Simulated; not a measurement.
System: LaTiO3, space group Pm-3m, 5 atoms in the cell, perovskite type.

```cif
data_structure
_symmetry_space_group_name_H-M 'Pm-3m'
_symmetry_Int_Tables_number 221
_cell_length_a 3.9200
_cell_length_b 3.9200
_cell_length_c 3.9200
_cell_angle_alpha 90.000
_cell_angle_beta 90.000
_cell_angle_gamma 90.000
_cell_volume 60.24
loop_
_atom_site_label
_atom_site_type_symbol
_atom_site_symmetry_multiplicity
_atom_site_Wyckoff_symbol
_atom_site_fract_x
_atom_site_fract_y
_atom_site_fract_z
_atom_site_occupancy
La1 La 1 a 0.00000 0.00000 0.00000 1
Ti1 Ti 1 b 0.50000 0.50000 0.50000 1
O1 O 3 c 0.00000 0.50000 0.50000 1
```

Level of theory: DFT PBEsol+U+J, spin-orbit coupling, plane waves, PAW, U = 8 eV, J = 0.5 eV on Ti d, 5×5×5 k mesh.

How will the Ti d shell be filled?

Counting eigenvalues over 0.6 as filled, Ti has 1 filled d state (d¹); the eigenvalues sum to 2.3. The small eigenvalues come from mixing with neighbours' orbitals.

The run is magnetic, with a net spin moment of 1.0 μB a cell, so time reversal doesn't pair the spinor levels. Start of the run: spin-orbit coupling, direction held. Such runs often end in metastable states, so this need not be the lowest one. The occupations of the open shells lower the symmetry of the state. Moments were held by a constraint, so this isn't a free state. The cell is at 10 GPa in this functional.

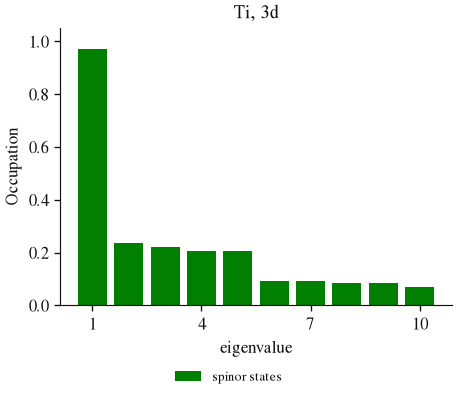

Eigenvalues of the local occupation matrix of the d shell (Löwdin-orthogonalised atomic projectors).

Time and hardware: the run behind this (5 atoms in its input) took 2.7 min of wall time on 4 threads of Arm Neoverse V1, with a peak memory of 1 GiB. The command was `dft run input.yaml --threads 4 --pin off --max-ram 6144MiB --backend cpu --events-out ev --progress --plain --runs-dir out`. The host was shared with other jobs. The program was a development build.
